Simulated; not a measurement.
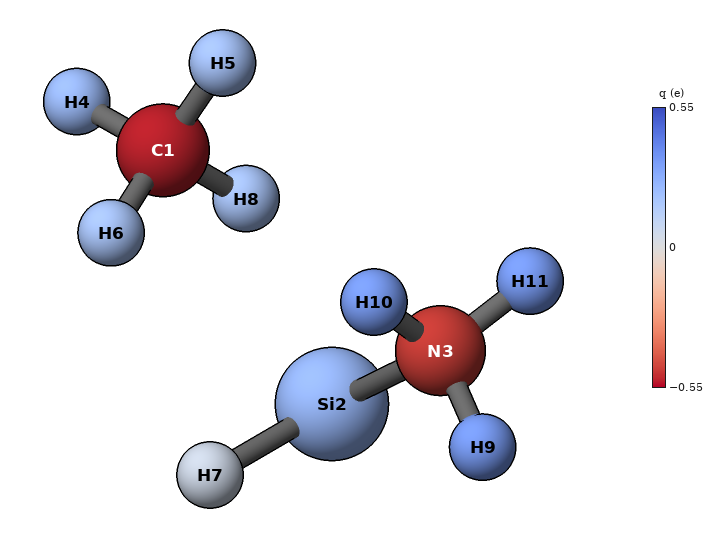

Atoms are coloured by their Mulliken charges. Charge +1, singlet. The geometry was computed by an optimisation with PBE0-D4/def2-TZVP. No frequency run is at hand to confirm it as a minimum. Method: RKS PBE0-D4/def2-TZVP.

Question: Which atom carries the highest charge (most positive or least negative)?

Answer: H11 (0.33 e).

Question: And the lowest?

Answer: C1 (−0.52 e).

List the Mulliken charges.

```csv
atom,value (e)
C1,−0.52
Si2,0.23
N3,−0.47
H4,0.21
H5,0.18
H6,0.18
H7,0.05
H8,0.17
H9,0.32
H10,0.32
H11,0.33
```

Mulliken values depend strongly on the basis set and can even reverse the polarity of a bond.

A run of the PBE0-D4/def2-TZVP calculation behind this (11 atoms in its input) took 29 s of wall time on 2 threads of Arm Neoverse V2. The host was shared with other jobs. The program was a development build.
